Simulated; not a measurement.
**C$_{2}$H$_{4}$FNSi: molecular dynamics (part 2 of 3)**

Continued. System: C$_{2}$H$_{4}$FNSi. Method: UKS r2SCAN/6-31G. It belongs to a series of runs on one base structure; here: dynamics from the last frame of an earlier run.

Geometry of the input (Å):
```
C  -1.3858  -0.3436  -0.2765
Si 0.2058  0.1245  0.5937
N  2.0751  -0.5660  0.2103
C  1.7707  0.5799  -0.2889
F  2.3649  1.5927  -1.0101
H  -1.3098  -0.0709  -1.3372
H  -2.1380  0.2187  0.2442
H  -1.5683  -1.4229  -0.2581
H  -0.0604  0.2688  2.1057
```

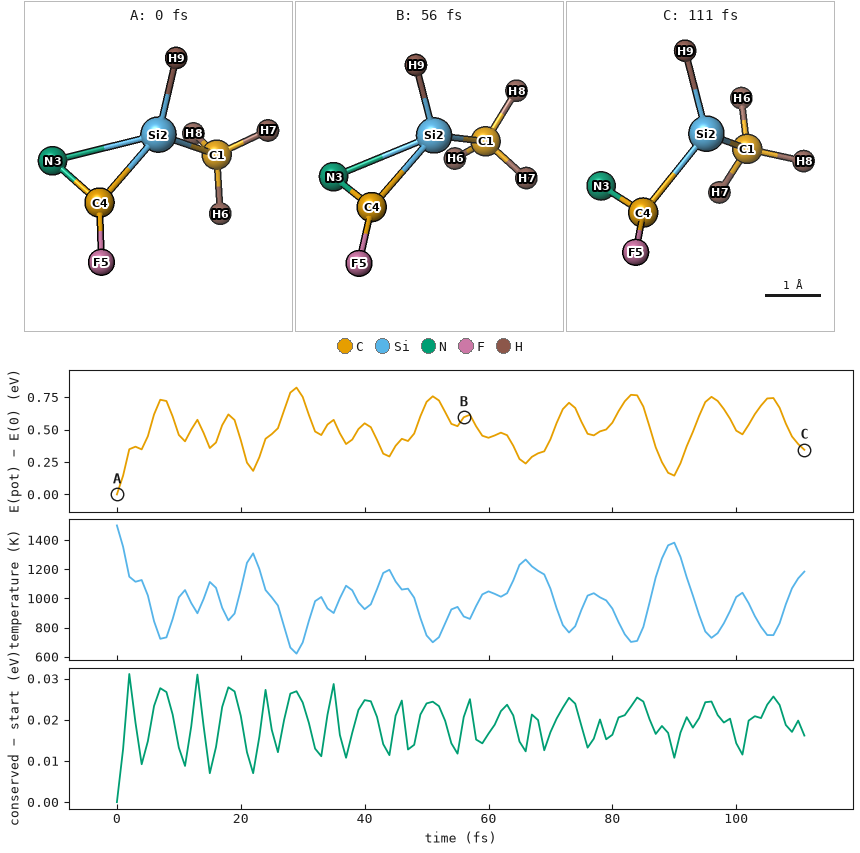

Frames of the molecular dynamics (ball-and-stick, seen at a tilt) above the curves, on which the letters mark them. The trajectory kept here has 112 frames over 111 fs. The temperature starts at 1500 K, ranges from 622 to 1500 K and averages 982 K over the second half. The potential energy ends 0.344 eV above its first value. The conserved quantity stays within 0.031 eV. After an unweighted best fit of the last frame on the first, the root-mean-square displacement is 1.18 Å, and H7 has moved furthest (2.12 Å).

```
Total energy: -14214.12919488 eV, -522.3596132292 hartree
Atom 0 at    -1.267915    -0.590629    -0.180852 Å, force    -0.605337     0.444791     2.341309 eV/Å
Atom 1 at     0.169422     0.313980     0.695868 Å, force     0.533592    -0.665590     0.055495 eV/Å
Atom 2 at     1.844387    -0.670722    -0.311450 Å, force    -0.057477    -0.068513    -0.245120 eV/Å
Atom 3 at     1.694679     0.561635    -0.471703 Å, force    -0.374414     0.523370     1.830482 eV/Å
Atom 4 at     2.521925     1.637072    -0.745814 Å, force    -0.075168    -0.245765    -0.525444 eV/Å
Atom 5 at    -1.624843    -1.371536     0.497904 Å, force     0.301614    -0.410682    -0.224669 eV/Å
Atom 6 at    -0.880696    -0.942774    -1.073501 Å, force     0.916040    -1.227156    -1.888202 eV/Å
Atom 7 at    -2.156535    -0.054826    -0.429248 Å, force    -0.622722     1.116482    -0.080789 eV/Å
Atom 8 at     0.346965    -0.136264     2.220950 Å, force    -0.016130     0.533064    -1.263063 eV/Å
Dipole moment:    -0.677845     0.092743     0.217532 e Å
```

**Trajectory as extended XYZ (Å, eV, eV/Å), 49 of the 112 frames kept, from step=0 to step=111**
```
9
Properties=species:S:1:pos:R:3:forces:R:3 step=0 time_fs=0.0 energy=-14214.47347 temperature=1500.0
C    -1.3858   -0.3436   -0.2765    0.9698  -0.7838  -0.9666
Si    0.2058    0.1245    0.5937    0.5380   0.2485   0.8423
N     2.0751   -0.5660    0.2103    0.1413   0.2979  -0.7199
C     1.7707    0.5799   -0.2889   -1.3789   0.2690   0.9505
F     2.3649    1.5927   -1.0101    0.6627  -0.5397   0.0430
H    -1.3098   -0.0709   -1.3372   -0.2780   0.1921   0.1580
H    -2.1380    0.2187    0.2442   -0.8209   0.1688   0.0934
H    -1.5683   -1.4229   -0.2581   -0.2898   0.0329   0.2690
H    -0.0604    0.2688    2.1057    0.4558   0.1143  -0.6696
9
Properties=species:S:1:pos:R:3:forces:R:3 step=2 time_fs=2.0 energy=-14214.12471 temperature=1149.0
C    -1.3629   -0.3438   -0.2602    1.6865  -3.5813  -0.4332
Si    0.1903    0.1113    0.5824    1.6850   0.6821   1.8024
N     2.0773   -0.5713    0.2129   -0.3587   1.3650  -1.0776
C     1.7542    0.5906   -0.2940   -0.7658  -0.5933   1.0859
F     2.3813    1.6018   -1.0080    0.3930  -0.7413   0.2259
H    -1.3890   -0.0559   -1.2565    0.4226   0.1807  -2.4100
H    -2.0610    0.2488    0.1411   -3.2981   2.0587   2.2430
H    -1.6178   -1.4259   -0.1704   -0.0317   0.7760  -0.0159
H     0.0069    0.3700    2.1480    0.2673  -0.1464  -1.4207
9
Properties=species:S:1:pos:R:3:forces:R:3 step=5 time_fs=5.0 energy=-14214.02420 temperature=1019.9
C    -1.3244   -0.3608   -0.2383   -4.3182   0.9942  -1.1505
Si    0.1720    0.0935    0.5702    3.3698   1.3686   2.4125
N     2.0783   -0.5716    0.2111   -0.8696   2.2255  -1.3122
C     1.7256    0.6026   -0.2952    0.2928  -1.1365   0.8348
F     2.4071    1.6126   -1.0040   -0.1195  -1.0711   0.5263
H    -1.4743   -0.0322   -1.2840    0.9752  -1.0001  -0.1714
H    -2.1246    0.3955    0.1195    0.8274  -1.2573   0.5421
H    -1.6939   -1.3791   -0.0424   -0.0083   0.3025  -0.2859
H     0.1234    0.5088    2.1098   -0.1496  -0.4259  -1.3958
9
Properties=species:S:1:pos:R:3:forces:R:3 step=7 time_fs=7.0 energy=-14213.74283 temperature=723.2
C    -1.3127   -0.3710   -0.2273   -5.8959   2.5951  -2.2955
Si    0.1652    0.0839    0.5661    3.9861   1.4967   2.0179
N     2.0762   -0.5645    0.2055   -0.9708   2.2231  -1.2410
C     1.7072    0.6064   -0.2925    0.9418  -0.9686   0.3849
F     2.4242    1.6171   -1.0001   -0.4553  -1.2621   0.6959
H    -1.4879   -0.0553   -1.3321    1.0681  -1.3408   1.4040
H    -2.1566    0.4574    0.1432    1.8537  -1.9764  -0.0858
H    -1.7449   -1.3294    0.0306   -0.1248  -0.3990  -0.2916
H     0.1963    0.5826    2.0174   -0.4029  -0.3680  -0.5888
9
Properties=species:S:1:pos:R:3:forces:R:3 step=9 time_fs=9.0 energy=-14213.87155 temperature=858.5
C    -1.3196   -0.3733   -0.2234   -5.5329   2.0760  -1.6976
Si    0.1638    0.0762    0.5647    3.8233   1.0187   0.8367
N     2.0715   -0.5513    0.1965   -0.8521   1.7474  -0.9785
C     1.6918    0.6071   -0.2886    1.4356  -0.3972  -0.2445
F     2.4404    1.6191   -0.9947   -0.7269  -1.3872   0.8037
H    -1.4615   -0.1283   -1.3306    0.7839  -1.0389   1.2060
H    -2.1206    0.4461    0.1645    1.5412  -1.5103  -0.3363
H    -1.7997   -1.2934    0.0922    0.0787  -0.5210  -0.3664
H     0.2540    0.6432    1.9040   -0.5509   0.0124   0.7769
9
Properties=species:S:1:pos:R:3:forces:R:3 step=12 time_fs=12.0 energy=-14213.97361 temperature=968.3
C    -1.3602   -0.3674   -0.2253   -1.1528  -2.3896   0.8307
Si    0.1712    0.0670    0.5643    2.5892   0.1032  -0.2385
N     2.0603   -0.5235    0.1783   -0.2619   0.1921  -0.2551
C     1.6775    0.6068   -0.2850    1.6444   1.1316  -1.3403
F     2.4617    1.6168   -0.9837   -0.9489  -1.4067   0.8216
H    -1.3729   -0.3033   -1.2705    0.0498  -0.1313  -1.6253
H    -1.9835    0.3498    0.1780   -1.9125   2.2551   0.5625
H    -1.8704   -1.2724    0.1563    0.6202  -0.1747  -0.5221
H     0.3008    0.7405    1.8015   -0.6276   0.4201   1.7666
9
Properties=species:S:1:pos:R:3:forces:R:3 step=14 time_fs=14.0 energy=-14213.99876 temperature=996.4
C    -1.3948   -0.3701   -0.2248    0.5093  -3.0680   0.3730
Si    0.1809    0.0612    0.5638    1.7377   0.4208   0.6113
N     2.0517   -0.5036    0.1651    0.2754  -1.0888   0.2934
C     1.6745    0.6104   -0.2875    1.3729   2.2480  -1.8967
F     2.4736    1.6117   -0.9742   -0.9484  -1.2837   0.7262
H    -1.3072   -0.4316   -1.2841   -0.3385   0.3003  -0.8688
H    -1.9556    0.3633    0.2045   -2.4101   2.8134   0.2701
H    -1.8914   -1.2691    0.1753    0.4844  -0.2143  -0.3014
H     0.3023    0.8226    1.8121   -0.6827  -0.1277   0.7929
9
Properties=species:S:1:pos:R:3:forces:R:3 step=16 time_fs=16.0 energy=-14214.07275 temperature=1072.7
C    -1.4281   -0.3819   -0.2230   -0.0952   0.0177   0.1001
Si    0.1929    0.0561    0.5642    0.8185   1.0299   1.4440
N     2.0438   -0.4866    0.1526    0.6644  -1.9482   0.6393
C     1.6759    0.6211   -0.2960    0.9422   2.7840  -2.0046
F     2.4836    1.6040   -0.9633   -0.8088  -1.0195   0.5256
H    -1.2550   -0.5477   -1.3283   -0.8366   0.8844   1.0874
H    -2.0124    0.4734    0.2365   -0.0942  -0.5579  -1.6319
H    -1.8948   -1.2744    0.1832    0.0251  -0.3992   0.1039
H     0.2780    0.8997    1.8531   -0.6155  -0.7913  -0.2638
9
Properties=species:S:1:pos:R:3:forces:R:3 step=18 time_fs=18.0 energy=-14213.85593 temperature=849.4
C    -1.4616   -0.3940   -0.2208    0.1859   1.3123  -0.0345
Si    0.2060    0.0523    0.5664   -0.0704   1.4150   1.6445
N     2.0377   -0.4749    0.1418    0.7217  -1.9244   0.6187
C     1.6803    0.6405   -0.3108    0.4962   2.2171  -1.4864
F     2.4920    1.5942   -0.9513   -0.4867  -0.5580   0.1834
H    -1.2341   -0.6308   -1.3347   -1.0732   1.2035   1.5904
H    -2.0768    0.5674    0.2103    0.9077  -2.2771  -2.0528
H    -1.8967   -1.2941    0.1947   -0.2550  -0.2490   0.3303
H     0.2304    0.9472    1.8853   -0.4261  -1.1394  -0.7935
9
Properties=species:S:1:pos:R:3:forces:R:3 step=21 time_fs=21.0 energy=-14214.22814 temperature=1243.8
C    -1.5103   -0.4050   -0.2169    0.8825   0.4115   1.2582
Si    0.2253    0.0503    0.5739   -1.0735   1.4198   0.9563
N     2.0321   -0.4664    0.1284    0.3459  -0.6283   0.0915
C     1.6893    0.6811   -0.3407   -0.3661  -0.4091   0.2520
F     2.5031    1.5780   -0.9330    0.4655   0.6224  -0.6589
H    -1.2760   -0.6728   -1.2466   -0.5582   0.6426  -0.4453
H    -2.1109    0.5483    0.0330    0.4991  -1.7038  -0.9521
H    -1.9158   -1.3325    0.2334   -0.1232   0.6644   0.1533
H     0.1314    0.9378    1.8779   -0.0720  -1.0195  -0.6551
9
Properties=species:S:1:pos:R:3:forces:R:3 step=23 time_fs=23.0 energy=-14214.18600 temperature=1201.7
C    -1.5393   -0.4104   -0.2100    2.6815  -2.0708   2.0177
Si    0.2364    0.0514    0.5807   -1.6147   1.0590  -0.1114
N     2.0296   -0.4634    0.1201    0.0583   0.2600  -0.2666
C     1.6943    0.7079   -0.3605   -1.1233  -2.3476   1.5316
F     2.5114    1.5684   -0.9222    1.3123   1.5868  -1.3187
H    -1.3338   -0.6668   -1.1959    0.1811  -0.3564  -2.2623
H    -2.1093    0.4536   -0.1372   -1.4922   1.5501   0.3185
H    -1.9358   -1.3324    0.2681   -0.1146   0.8478   0.0486
H     0.0600    0.8820    1.8410    0.1116  -0.5288   0.0426
9
Properties=species:S:1:pos:R:3:forces:R:3 step=25 time_fs=25.0 energy=-14214.00807 temperature=1007.3
C    -1.5599   -0.4219   -0.1972    3.3409  -1.7112   0.1916
Si    0.2454    0.0539    0.5872   -2.0176   0.5199  -1.4274
N     2.0274   -0.4598    0.1110   -0.1380   0.7332  -0.4505
C     1.6957    0.7272   -0.3754   -1.6732  -3.5471   2.3744
F     2.5223    1.5619   -0.9140    1.9248   2.2714  -1.7648
H    -1.3863   -0.6726   -1.2228    0.3794  -0.7336  -0.9611
H    -2.1604    0.4112   -0.2981   -1.6295   2.0659   0.7931
H    -1.9608   -1.3017    0.3053   -0.3551   0.2769   0.2019
H    -0.0076    0.8065    1.8065    0.1683   0.1245   1.0427
9
Properties=species:S:1:pos:R:3:forces:R:3 step=28 time_fs=28.0 energy=-14213.68767 temperature=663.4
C    -1.5734   -0.4451   -0.1805    0.7863   2.0092  -3.6014
Si    0.2536    0.0589    0.5932   -2.5889   0.2970  -1.8833
N     2.0233   -0.4508    0.0951   -0.2169   0.4925  -0.3366
C     1.6879    0.7352   -0.3836   -1.2425  -3.0396   2.2012
F     2.5459    1.5609   -0.9085    1.5916   2.0674  -1.5847
H    -1.4400   -0.7304   -1.3025    0.2555  -0.4885   1.8100
H    -2.3137    0.4486   -0.4708    1.5388  -1.3565   1.8306
H    -2.0267   -1.2445    0.3784   -0.4347  -0.2830   0.2672
H    -0.0965    0.7045    1.8339    0.3107   0.3015   1.2969
9
Properties=species:S:1:pos:R:3:forces:R:3 step=30 time_fs=30.0 energy=-14213.72094 temperature=698.1
C    -1.5781   -0.4541   -0.1820   -0.2643   1.3754  -2.8988
Si    0.2546    0.0628    0.5940   -3.2338   0.5234  -0.8536
N     2.0198   -0.4430    0.0834   -0.1235  -0.2419  -0.0506
C     1.6775    0.7280   -0.3802   -0.2618  -1.4332   1.3068
F     2.5658    1.5655   -0.9088    0.6949   1.3150  -1.0517
H    -1.4628   -0.7940   -1.2844    0.2908  -0.4305   1.7536
H    -2.3598    0.4268   -0.5050    1.9874  -1.3864   1.8371
H    -2.0905   -1.2169    0.4393    0.2803   0.3854  -0.3498
H    -0.1416    0.6507    1.9134    0.6299  -0.1073   0.3070
9
Properties=species:S:1:pos:R:3:forces:R:3 step=32 time_fs=32.0 energy=-14213.98793 temperature=981.2
C    -1.5834   -0.4588   -0.1924   -0.1834   0.1842  -0.2758
Si    0.2513    0.0674    0.5936   -3.7639   0.5332   0.1686
N     2.0160   -0.4359    0.0714    0.0429  -1.2243   0.3142
C     1.6663    0.7163   -0.3725    0.7203   0.4655   0.2576
F     2.5872    1.5728   -0.9114   -0.2378   0.5417  -0.5019
H    -1.4741   -0.8750   -1.2028    0.4243  -0.7198   0.2310
H    -2.3325    0.3549   -0.4705    1.2100  -0.0712   1.1201
H    -2.1439   -1.1758    0.4876    0.9195   0.6489  -0.6850
H    -0.1628    0.5931    2.0049    0.8680  -0.3582  -0.6287
9
Properties=species:S:1:pos:R:3:forces:R:3 step=35 time_fs=35.0 energy=-14213.89789 temperature=899.7
C    -1.5894   -0.4671   -0.2068    3.0964  -2.5859   2.2618
Si    0.2366    0.0756    0.5937   -3.7020   0.1319   0.7406
N     2.0106   -0.4322    0.0554    0.1542  -2.2576   0.6774
C     1.6544    0.7030   -0.3603    1.6372   2.4008  -0.7888
F     2.6179    1.5855   -0.9168   -1.1879  -0.2124   0.0704
H    -1.4608   -1.0521   -1.0829    0.2390  -0.5276  -1.0662
H    -2.2405    0.2844   -0.3596   -1.8127   3.5960  -0.9301
H    -2.1592   -1.0758    0.5182    0.7291  -0.2604   0.1867
H    -0.1326    0.4820    2.0929    0.8467  -0.2847  -1.1518
9
Properties=species:S:1:pos:R:3:forces:R:3 step=37 time_fs=37.0 energy=-14214.08472 temperature=1087.0
C    -1.5834   -0.4807   -0.2085    1.9069  -0.4089   0.4531
Si    0.2204    0.0813    0.5949   -2.9411  -0.2077   0.3653
N     2.0075   -0.4371    0.0470   -0.0590  -2.0444   0.5954
C     1.6526    0.7028   -0.3548    1.9208   2.4281  -0.8515
F     2.6356    1.5936   -0.9204   -1.5063  -0.4459   0.2832
H    -1.4392   -1.1962   -1.0485   -0.2554   1.0301   0.0718
H    -2.2387    0.3759   -0.3162    0.2609   0.5847  -1.0622
H    -2.1328   -1.0152    0.5416    0.0646  -0.8667   1.0231
H    -0.0717    0.3936    2.0992    0.6086  -0.0693  -0.8782
9
Properties=species:S:1:pos:R:3:forces:R:3 step=39 time_fs=39.0 energy=-14213.96903 temperature=972.6
C    -1.5713   -0.4960   -0.2083    0.5560   1.1215   0.3197
Si    0.2002    0.0868    0.5965   -1.7786  -0.4722  -0.6237
N     2.0042   -0.4475    0.0401   -0.4712  -1.1112   0.2669
C     1.6570    0.7102   -0.3519    2.0222   1.5238  -0.4891
F     2.6503    1.6009   -0.9235   -1.6404  -0.5381   0.4054
H    -1.4266   -1.3029   -1.0132   -0.4885   1.9162   0.5411
H    -2.2306    0.4926   -0.3131    1.5215  -2.1236  -0.9211
H    -2.1022   -0.9850    0.6007    0.0085  -0.4900   0.6000
H     0.0122    0.3027    2.0732    0.2704   0.1736  -0.0993
9
Properties=species:S:1:pos:R:3:forces:R:3 step=42 time_fs=42.0 energy=-14214.05269 temperature=1064.0
C    -1.5502   -0.5122   -0.2042   -0.0712   1.5786   2.5676
Si    0.1658    0.0937    0.5969    0.1214  -0.5239  -1.9695
N     1.9964   -0.4677    0.0307   -1.0336   0.6688  -0.3542
C     1.6756    0.7291   -0.3500    1.7636  -0.4576   0.3056
F     2.6661    1.6097   -0.9265   -1.5902  -0.5107   0.4739
H    -1.4407   -1.3329   -0.9295   -0.2531   0.9565  -0.4116
H    -2.1165    0.5136   -0.3719    0.8383  -2.4498  -0.6319
H    -2.0507   -0.9654    0.7155    0.3245   0.4080  -0.9835
H     0.1543    0.1802    2.0387   -0.0995   0.3302   1.0036
9
Properties=species:S:1:pos:R:3:forces:R:3 step=44 time_fs=44.0 energy=-14214.18082 temperature=1196.2
C    -1.5360   -0.5170   -0.1923    1.0724   0.4574   3.8025
Si    0.1428    0.0975    0.5941    1.3556  -0.3172  -1.5486
N     1.9879   -0.4797    0.0235   -1.1532   1.5086  -0.6610
C     1.6952    0.7408   -0.3479    1.2886  -1.5181   0.7196
F     2.6725    1.6143   -0.9273   -1.4302  -0.4285   0.4637
H    -1.4638   -1.3010   -0.8872    0.1255  -0.6782  -1.4298
H    -1.9971    0.4140   -0.4437   -0.9493   0.2446  -0.8188
H    -2.0031   -0.9379    0.7547   -0.0344   0.4426  -1.1054
H     0.2461    0.1136    2.0564   -0.2751   0.2887   0.5779
9
Properties=species:S:1:pos:R:3:forces:R:3 step=46 time_fs=46.0 energy=-14214.04430 temperature=1060.7
C    -1.5182   -0.5209   -0.1686    2.3467  -1.6422   2.5204
Si    0.1216    0.1008    0.5892    2.5944  -0.0156  -0.5400
N     1.9763   -0.4875    0.0145   -1.0362   1.8266  -0.8056
C     1.7189    0.7477   -0.3435    0.6027  -2.0784   0.9562
F     2.6761    1.6180   -0.9272   -1.1974  -0.3274   0.4191
H    -1.4824   -1.2909   -0.8950    0.3968  -0.8411  -0.7836
H    -1.9137    0.3257   -0.5487   -2.2403   2.7754  -1.2724
H    -1.9581   -0.8946    0.7542   -0.9312   0.0305  -0.1554
H     0.3271    0.0581    2.0950   -0.5355   0.2723  -0.3387
9
Properties=species:S:1:pos:R:3:forces:R:3 step=49 time_fs=49.0 energy=-14213.87045 temperature=865.9
C    -1.4798   -0.5325   -0.1244   -0.1341   1.0241  -3.8832
Si    0.0969    0.1059    0.5807    4.0895   0.5776   0.5707
N     1.9538   -0.4903   -0.0031   -0.5317   1.1539  -0.7105
C     1.7572    0.7458   -0.3312   -0.6124  -1.7091   0.9377
F     2.6771    1.6224   -0.9255   -0.8071  -0.2181   0.3317
H    -1.4805   -1.3216   -0.9397    0.5656   0.3157   1.3577
H    -1.9186    0.3334   -0.7621   -0.0387  -1.0901   1.7063
H    -1.9689   -0.8338    0.7587   -1.6955  -0.3562   0.7399
H     0.4075   -0.0052    2.1224   -0.8357   0.3021  -1.0504
9
Properties=species:S:1:pos:R:3:forces:R:3 step=51 time_fs=51.0 energy=-14213.71610 temperature=699.3
C    -1.4534   -0.5377   -0.1071   -2.5478   0.7930  -3.4359
Si    0.0872    0.1102    0.5759    4.5617   0.9920   0.8629
N     1.9367   -0.4878   -0.0174   -0.1008  -0.0197  -0.4920
C     1.7809    0.7375   -0.3192   -1.3082  -0.6381   0.6768
F     2.6756    1.6248   -0.9234   -0.6073  -0.2186   0.3074
H    -1.4530   -1.3344   -0.9174    0.5384   0.1869   1.4791
H    -1.9385    0.3123   -0.8439    0.5995  -1.5548   2.4395
H    -2.0518   -0.8083    0.7916   -0.3101   0.1591  -0.9764
H     0.4228   -0.0332    2.0943   -0.8256   0.3003  -0.8614
9
Properties=species:S:1:pos:R:3:forces:R:3 step=53 time_fs=53.0 energy=-14213.83767 temperature=829.2
C    -1.4351   -0.5403   -0.1006   -3.9288   0.6765  -1.6025
Si    0.0837    0.1158    0.5721    4.5032   1.3353   0.6061
N     1.9193   -0.4855   -0.0330    0.2772  -1.4715  -0.2396
C     1.8004    0.7273   -0.3050   -1.7874   0.7976   0.3206
F     2.6729    1.6267   -0.9208   -0.4812  -0.2718   0.3215
H    -1.4049   -1.3422   -0.8410    0.4801  -0.8020   0.5700
H    -1.9368    0.2343   -0.8351    0.5513  -0.8165   1.8658
H    -2.1470   -0.7778    0.7899    0.9951   0.3097  -1.7500
H     0.4070   -0.0499    2.0345   -0.6095   0.2427  -0.0919
```

Time and hardware: the r2SCAN/6-31G dynamics run behind this (9 atoms in its input) took 23 min of wall time on one thread (processor not recorded). Command: `dft run input.yaml --threads 1 --pin off --max-ram 2048MiB --backend cpu --events-out ev --progress --plain --runs-dir out`. The program was a development build.
